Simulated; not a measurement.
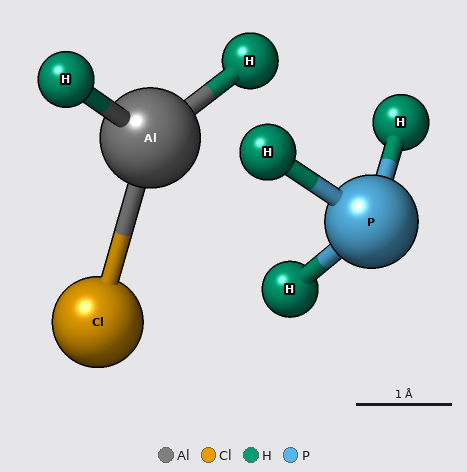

*The input geometry (ball-and-stick view, seen at a tilt). Sticks mark near contacts.*

Bond lengths as drawn: Al–Cl 2.14 Å, Al–H 1.59 Å and H–P 1.44 to 1.45 Å.

**AlPH5Cl: nudged elastic band**

- system: AlPH5Cl
- method: RKS PBE/def2-SVP

It belongs to a series of runs on one base structure; here: band between the two ends.

Input:
```yaml
crystal:
  periodic: [false, false, false]
  atoms:
    - { symbol: Al, position_ang: [0.031191, -0.003474, 0.217737] }
    - { symbol: Cl, position_ang: [-0.148886, 0.869757, 2.160512] }
    - { symbol: H, position_ang: [1.49269, -0.062819, -0.411942] }
    - { symbol: H, position_ang: [-1.323115, -0.254508, -0.582169] }
    - { symbol: P, position_ang: [0.218158, -3.172737, 1.086153] }
    - { symbol: H, position_ang: [-0.717147, -2.808054, 0.052254] }
    - { symbol: H, position_ang: [1.360798, -2.703934, 0.345774] }
    - { symbol: H, position_ang: [0.055311, -1.92523, 1.803582] }
basis:
  gaussian: { orbitals: def2-SVP }
hamiltonian:
  xc: pbe
neb:
  order_check: false
  images: 8
  f_tol: 0.05
  max_iterations: 60
  climbing: false
  final_atoms:
    - { symbol: Al, position_ang: [0.0708905, 0.11512863, 0.08534373] }
    - { symbol: Cl, position_ang: [-0.79342916, 0.64580511, 1.99704758] }
    - { symbol: H, position_ang: [1.62167485, 0.46038941, -0.10976776] }
    - { symbol: H, position_ang: [-0.94896761, -0.00343006, -1.14267819] }
    - { symbol: P, position_ang: [0.24346829, -2.33817314, 0.76983804] }
    - { symbol: H, position_ang: [-0.98524305, -2.95834713, 1.15158858] }
    - { symbol: H, position_ang: [0.77339721, -3.39194321, -0.0422445] }
    - { symbol: H, position_ang: [0.98720897, -2.59042861, 1.96277352] }
  initial_path:
    images:
      - { positions_ang: [[0.031191, -0.003474, 0.217737], [-0.148886, 0.869757, 2.160512], [1.49269, -0.062819, -0.411942], [-1.323115, -0.254508, -0.582169], [0.218158, -3.172737, 1.086153], [-0.717147, -2.808054, 0.052254], [1.360798, -2.703934, 0.345774], [0.055311, -1.92523, 1.803582]] }
      - { positions_ang: [[0.02554778, -0.00438546, 0.16553194], [-0.11448256, 0.6826533, 2.24985863], [1.46247929, -0.0543094, -0.49753185], [-1.32802927, -0.20061943, -0.6299378], [0.19241343, -3.01049937, 1.02917865], [-0.70663355, -2.91135259, 0.03504388], [1.38058673, -2.74539689, 0.45396605], [0.05711814, -1.81708917, 1.86579149]] }
      - { positions_ang: [[0.01990456, -0.00529693, 0.11332689], [-0.08007912, 0.4955496, 2.33920526], [1.43226858, -0.0457998, -0.5831217], [-1.33294354, -0.14673086, -0.67770661], [0.16666886, -2.84826173, 0.9722043], [-0.6961201, -3.01465117, 0.01783377], [1.40037547, -2.78685977, 0.56215811], [0.05892529, -1.70894833, 1.92800098]] }
      - { positions_ang: [[0.01426134, -0.00620839, 0.06112183], [-0.04567567, 0.3084459, 2.42855189], [1.40205787, -0.0372902, -0.66871154], [-1.3378578, -0.09284229, -0.72547541], [0.14092429, -2.6860241, 0.91522996], [-0.68560665, -3.11794976, 0.00062365], [1.4201642, -2.82832266, 0.67035016], [0.06073243, -1.6008075, 1.99021046]] }
      - { positions_ang: [[0.00861812, -0.00711986, 0.00891677], [-0.01127223, 0.1213422, 2.51789852], [1.37184716, -0.02878061, -0.75430139], [-1.34277207, -0.03895372, -0.77324422], [0.11517972, -2.52378647, 0.85825561], [-0.6750932, -3.22124835, -0.01658647], [1.43995293, -2.86978554, 0.77854222], [0.06253958, -1.49266667, 2.05241995]] }
      - { positions_ang: [[0.01302917, 0.00605821, -0.00579359], [-0.08288814, 0.09645866, 2.49973581], [1.38617881, 0.02935366, -0.72072648], [-1.30120014, -0.01105617, -0.83552302], [0.11799197, -2.43105715, 0.8231095], [-0.70488165, -3.23794758, 0.10556182], [1.37468618, -2.94623101, 0.73542905], [0.16608379, -1.56657762, 2.0701079]] }
      - { positions_ang: [[0.0274945, 0.03332582, 0.01699074], [-0.26052339, 0.23379527, 2.37406375], [1.44505282, 0.1371126, -0.5679868], [-1.21314201, -0.00914964, -0.91231181], [0.14936105, -2.40783614, 0.80979164], [-0.774972, -3.16804747, 0.36706851], [1.22436394, -3.05765906, 0.54101066], [0.37136509, -1.82254037, 2.0432743]] }
      - { positions_ang: [[0.04195983, 0.06059342, 0.03977507], [-0.43815865, 0.37113189, 2.24839169], [1.50392683, 0.24487153, -0.41524712], [-1.12508388, -0.00724312, -0.9891006], [0.18073013, -2.38461514, 0.79647377], [-0.84506235, -3.09814735, 0.6285752], [1.0740417, -3.16908711, 0.34659228], [0.57664638, -2.07850312, 2.01644071]] }
      - { positions_ang: [[0.05642517, 0.08786103, 0.0625594], [-0.6157939, 0.5084685, 2.12271963], [1.56280084, 0.35263047, -0.26250744], [-1.03702574, -0.00533659, -1.0658894], [0.21209921, -2.36139414, 0.78315591], [-0.9151527, -3.02824724, 0.89008189], [0.92371945, -3.28051516, 0.15217389], [0.78192768, -2.33446587, 1.98960712]] }
      - { positions_ang: [[0.0708905, 0.11512863, 0.08534373], [-0.79342916, 0.64580511, 1.99704758], [1.62167485, 0.46038941, -0.10976776], [-0.94896761, -0.00343006, -1.14267819], [0.24346829, -2.33817314, 0.76983804], [-0.98524305, -2.95834713, 1.15158858], [0.77339721, -3.39194321, -0.0422445], [0.98720897, -2.59042861, 1.96277352]] }
```

Machine: 1 thread of Arm Neoverse V1, 24 GiB of memory available, shared host.

Launch command:
```bash
dft run input.yaml --threads 1 --pin off --max-ram 2048MiB --backend cpu --events-out ev --progress --plain --runs-dir out
```

The program's output:
```
Engine: dft, aarch64-unknown-linux-gnu
Functional definition: PBE
  parameter kappa = 0.804
  parameter beta = 0.06672455060314922
  exchange = pbe_x(kappa = kappa, mu = beta*pi^2/3)
  correlation = pbe_c(beta = beta)
885 factors; their error is unknown
mean field evaluation 1: about -28467.0739 eV, gradient 1.8e1 eV
mean field evaluation 2: about -28467.7016 eV, gradient 1.4e1 eV
mean field evaluation 4: about -28468.2568 eV, gradient 7.2e-1 eV
mean field evaluation 8: about -28468.2256 eV, gradient 1.4e-2 eV
mean field -28468.22562120 eV, -1046.1879951228 hartree, gradient 2.9e-5 eV, S^2 0.000000; 0 other end points of the search recorded, 0 dependent functions left out
the calculation of the forces begins
reference -28468.22565796 eV, -1046.1879964738 hartree; 25, 25 occupied and 54, 54 virtual orbitals, 885 factors
885 factors; their error is unknown
mean field evaluation 16: about -28468.1547 eV, gradient 1.4e1 eV
mean field -28468.72269309 eV, -1046.2062621776 hartree, gradient 2.7e-5 eV, S^2 0.000000; 0 other end points of the search recorded, 0 dependent functions left out
[... from here on the field's lines of each further geometry are left out, up to the last ...]
NEB iter   1: max|band force component| = 5.847e0 eV/Å  barrier→ = 1.6658 eV  barrier← = 2.1629 eV  Δτ_max = 0.2000 Å  (231 SCF iters)
NEB iter   2: max|band force component| = 2.661e0 eV/Å  barrier→ = 0.9113 eV  barrier← = 1.4084 eV  Δτ_max = 0.1994 Å  (223 SCF iters)
NEB iter   3: max|band force component| = 1.156e0 eV/Å  barrier→ = 0.7090 eV  barrier← = 1.2061 eV  Δτ_max = 0.1994 Å  (208 SCF iters)
NEB iter   4: max|band force component| = 1.094e0 eV/Å  barrier→ = 0.6797 eV  barrier← = 1.1768 eV  Δτ_max = 0.1992 Å  (208 SCF iters)
NEB iter   5: max|band force component| = 7.858e-1 eV/Å  barrier→ = 0.6774 eV  barrier← = 1.1745 eV  Δτ_max = 0.1973 Å  (200 SCF iters)
NEB iter   6: max|band force component| = 4.565e-1 eV/Å  barrier→ = 0.7699 eV  barrier← = 1.2669 eV  Δτ_max = 0.1906 Å  (201 SCF iters)
NEB iter   7: max|band force component| = 5.049e-1 eV/Å  barrier→ = 0.8312 eV  barrier← = 1.3282 eV  Δτ_max = 0.0978 Å  (204 SCF iters)
NEB iter   8: max|band force component| = 1.980e-1 eV/Å  barrier→ = 0.8334 eV  barrier← = 1.3305 eV  Δτ_max = 0.0583 Å  (204 SCF iters)
NEB iter   9: max|band force component| = 6.687e-2 eV/Å  barrier→ = 0.8200 eV  barrier← = 1.3171 eV  Δτ_max = 0.0382 Å  (184 SCF iters)
NEB iter  10: max|band force component| = 1.308e-1 eV/Å  barrier→ = 0.7992 eV  barrier← = 1.2963 eV  Δτ_max = 0.0192 Å  (189 SCF iters)
NEB iter  11: max|band force component| = 5.616e-2 eV/Å  barrier→ = 0.8074 eV  barrier← = 1.3045 eV  Δτ_max = 0.0177 Å  (180 SCF iters)
the calculation of the forces begins
reference -28468.71520425 eV, -1046.2059869678 hartree; 25, 25 occupied and 54, 54 virtual orbitals, 885 factors
885 factors; their error is unknown
mean field evaluation 864: about -28467.3763 eV, gradient 4.2e0 eV
mean field -28467.41329407 eV, -1046.1581426511 hartree, gradient 1.1e-5 eV, S^2 0.000000; 1 other end points of the search recorded, 0 dependent functions left out
the calculation of the forces begins
reference -28467.41333163 eV, -1046.1581440315 hartree; 25, 25 occupied and 54, 54 virtual orbitals, 885 factors
NEB iter  12: max|band force component| = 2.868e-2 eV/Å  barrier→ = 0.8123 eV  barrier← = 1.3094 eV  Δτ_max = 0.0000 Å  (358 SCF iters)
```

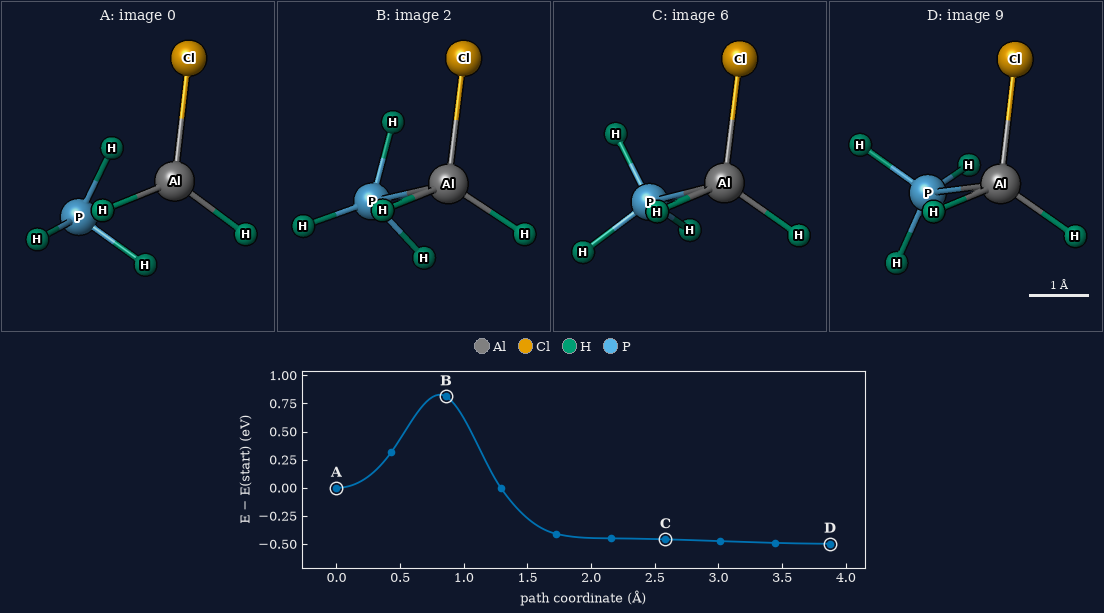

*Images of the last band (counted from 0; ball-and-stick, seen at a tilt) above the energy along the path; the line is a cubic interpolation that uses the forces.*

The highest image is number 2, 0.812 eV above the start and 1.309 eV above the end; the end lies 0.497 eV below the start. The path is 3.88 Å long. The band converged in 12 iterations.

```
Total energy: -28467.41333163 eV, -1046.1581440315 hartree
Atom 0 at     0.061804    -0.125377     0.160372 Å, force     0.007835     0.029708    -0.039617 eV/Å
Atom 1 at    -0.121843     0.675908     2.179474 Å, force    -0.000122    -0.015633     0.007968 eV/Å
Atom 2 at     1.502816     0.062579    -0.511304 Å, force     0.002623     0.042920    -0.022360 eV/Å
Atom 3 at    -1.304816    -0.158961    -0.673575 Å, force    -0.005961     0.035489    -0.019171 eV/Å
Atom 4 at     0.207280    -2.663766     0.901301 Å, force    -0.024589     0.505752    -0.248651 eV/Å
Atom 5 at    -0.866516    -3.054595     0.087432 Å, force    -0.035871    -0.221654     0.058126 eV/Å
Atom 6 at     1.515728    -2.822365     0.420919 Å, force     0.061077    -0.204925     0.074087 eV/Å
Atom 7 at    -0.025454    -1.974423     2.107282 Å, force    -0.004992    -0.171657     0.189618 eV/Å
Dipole moment:     0.083638    -0.986657    -0.079403 e Å
this run last wrote the band of iteration 12 to [file]
```

The last band as extended XYZ (Å, eV, eV/Å):
```
8
Properties=species:S:1:pos:R:3:forces:R:3 image=0 energy=-28468.22562
Al    0.0312   -0.0035    0.2177    0.0010  -0.0014  -0.0076
Cl   -0.1489    0.8698    2.1605   -0.0001   0.0032   0.0039
H     1.4927   -0.0628   -0.4119   -0.0016   0.0008   0.0024
H    -1.3231   -0.2545   -0.5822    0.0021  -0.0009   0.0019
P     0.2182   -3.1727    1.0862    0.0021  -0.0031  -0.0082
H    -0.7171   -2.8081    0.0523   -0.0003  -0.0019   0.0023
H     1.3608   -2.7039    0.3458   -0.0014  -0.0015   0.0007
H     0.0553   -1.9252    1.8036   -0.0017   0.0048   0.0045
8
Properties=species:S:1:pos:R:3:forces:R:3 image=1 energy=-28467.90934
Al    0.0561   -0.0812    0.1718   -0.0173   0.1934   0.0276
Cl   -0.1185    0.6819    2.1830   -0.0022   0.0446  -0.0259
H     1.4983    0.0489   -0.5015   -0.0032  -0.0893   0.0352
H    -1.3055   -0.1721   -0.6573    0.0122  -0.0850   0.0320
P     0.2181   -2.9855    1.0488    0.0424  -1.3821   0.6681
H    -0.8195   -2.9283    0.0674    0.2087   0.5432  -0.0642
H     1.4504   -2.7073    0.3797   -0.2870   0.4929  -0.1327
H    -0.0104   -1.9173    1.9800    0.0464   0.2823  -0.5402
8
Properties=species:S:1:pos:R:3:forces:R:3 image=2 energy=-28467.41329
Al    0.0618   -0.1254    0.1604    0.0078   0.0297  -0.0396
Cl   -0.1218    0.6759    2.1795   -0.0001  -0.0156   0.0080
H     1.5028    0.0626   -0.5113    0.0026   0.0429  -0.0224
H    -1.3048   -0.1590   -0.6736   -0.0060   0.0355  -0.0192
P     0.2073   -2.6638    0.9013   -0.0246   0.5058  -0.2487
H    -0.8665   -3.0546    0.0874   -0.0359  -0.2217   0.0581
H     1.5157   -2.8224    0.4209    0.0611  -0.2049   0.0741
H    -0.0255   -1.9744    2.1073   -0.0050  -0.1717   0.1896
8
Properties=species:S:1:pos:R:3:forces:R:3 image=3 energy=-28468.22597
Al    0.0590   -0.0513    0.1235   -0.0122   0.3448  -0.1310
Cl   -0.1164    0.6970    2.1629    0.0073   0.0501  -0.0396
H     1.5062    0.0984   -0.5403    0.0180   0.1729  -0.0878
H    -1.3145   -0.1256   -0.6950   -0.0297   0.1552  -0.0785
P     0.1993   -2.3956    0.7740   -0.0349   1.1409  -0.5907
H    -0.8299   -3.1775    0.1844    0.1695  -0.5200   0.3800
H     1.4786   -2.9515    0.5060   -0.1595  -0.5430   0.3424
H    -0.0134   -2.1549    2.1566    0.0416  -0.8008   0.2052
8
Properties=species:S:1:pos:R:3:forces:R:3 image=4 energy=-28468.63337
Al    0.0467    0.0706    0.0785   -0.0062   0.1206  -0.0183
Cl   -0.0960    0.7959    2.1150    0.0046   0.0693  -0.0433
H     1.4824    0.2035   -0.6156   -0.0096   0.0874  -0.0444
H    -1.3311   -0.0227   -0.7315   -0.0010   0.0867  -0.0361
P     0.1971   -2.3345    0.7636   -0.0068   0.0589  -0.0108
H    -0.7581   -3.2895    0.2961    0.0629  -0.0938   0.0792
H     1.4117   -3.0676    0.5903   -0.0567  -0.0985   0.0710
H     0.0163   -2.4167    2.1755    0.0128  -0.2306   0.0028
8
Properties=species:S:1:pos:R:3:forces:R:3 image=5 energy=-28468.67461
Al    0.0261    0.1251    0.0810    0.0011  -0.0021  -0.0003
Cl   -0.2489    0.9437    2.0567   -0.0044   0.0045   0.0032
H     1.4880    0.2815   -0.5527    0.0027   0.0019   0.0007
H    -1.2914   -0.0052   -0.8192    0.0009   0.0001  -0.0031
P     0.2142   -2.3581    0.8086   -0.0009   0.0019   0.0013
H    -0.7893   -3.3010    0.4213   -0.0018  -0.0024   0.0035
H     1.3635   -3.1360    0.4616   -0.0016  -0.0030  -0.0044
H     0.2069   -2.6111    2.2146    0.0040  -0.0010  -0.0008
8
Properties=species:S:1:pos:R:3:forces:R:3 image=6 energy=-28468.68346
Al    0.0274    0.1245    0.0885    0.0011   0.0007  -0.0014
Cl   -0.4101    0.9067    2.0504   -0.0112  -0.0034  -0.0012
H     1.5265    0.3241   -0.4379    0.0033   0.0024   0.0084
H    -1.2192   -0.0234   -0.9054    0.0065  -0.0010  -0.0067
P     0.2255   -2.3544    0.8033   -0.0002   0.0009   0.0001
H    -0.8730   -3.2448    0.5897   -0.0066   0.0033   0.0130
H     1.2651   -3.1913    0.2876   -0.0073  -0.0044  -0.0116
H     0.4267   -2.6024    2.1956    0.0145   0.0015  -0.0005
8
Properties=species:S:1:pos:R:3:forces:R:3 image=7 energy=-28468.69931
Al    0.0332    0.1207    0.0911    0.0005  -0.0021   0.0012
Cl   -0.5524    0.8371    2.0413   -0.0142  -0.0054  -0.0022
H     1.5578    0.3684   -0.3311    0.0046   0.0040   0.0101
H    -1.1426   -0.0324   -0.9848    0.0079  -0.0009  -0.0096
P     0.2359   -2.3469    0.7951    0.0004   0.0015  -0.0008
H    -0.9333   -3.1694    0.7764   -0.0059   0.0071   0.0172
H     1.1314   -3.2505    0.1399   -0.0119  -0.0063  -0.0121
H     0.6389   -2.5881    2.1439    0.0185   0.0021  -0.0037
8
Properties=species:S:1:pos:R:3:forces:R:3 image=8 energy=-28468.71517
Al    0.0472    0.1162    0.0888    0.0012  -0.0005  -0.0014
Cl   -0.6773    0.7448    2.0255   -0.0103  -0.0065  -0.0018
H     1.5877    0.4167   -0.2281    0.0017   0.0038   0.0078
H    -1.0564   -0.0294   -1.0622    0.0068  -0.0005  -0.0063
P     0.2441   -2.3398    0.7840    0.0007   0.0007  -0.0004
H    -0.9704   -3.0698    0.9685   -0.0022   0.0067   0.0136
H     0.9650   -3.3206    0.0308   -0.0109  -0.0048  -0.0066
H     0.8292   -2.5790    2.0646    0.0129   0.0012  -0.0049
8
Properties=species:S:1:pos:R:3:forces:R:3 image=9 energy=-28468.72269
Al    0.0709    0.1151    0.0853    0.0015  -0.0007   0.0002
Cl   -0.7934    0.6458    1.9970   -0.0030   0.0025   0.0048
H     1.6217    0.4604   -0.1098    0.0027   0.0011  -0.0002
H    -0.9490   -0.0034   -1.1427   -0.0009  -0.0022  -0.0015
P     0.2435   -2.3382    0.7698   -0.0011   0.0004  -0.0055
H    -0.9852   -2.9583    1.1516    0.0014   0.0004   0.0005
H     0.7734   -3.3919   -0.0422   -0.0010  -0.0010   0.0034
H     0.9872   -2.5904    1.9628    0.0003  -0.0004  -0.0017
```

Key numbers:

```json
{"quantity": "outcome", "value": "converged"}
{"quantity": "highest image above the start", "value": "0.812 eV"}
{"quantity": "highest image above the end", "value": "1.309 eV"}
{"quantity": "wall time", "value": "3.6 min"}
{"quantity": "peak memory", "value": "0.14 GiB"}
```

Remarks:

Whether the highest image is a saddle point, and of what order, was not checked.
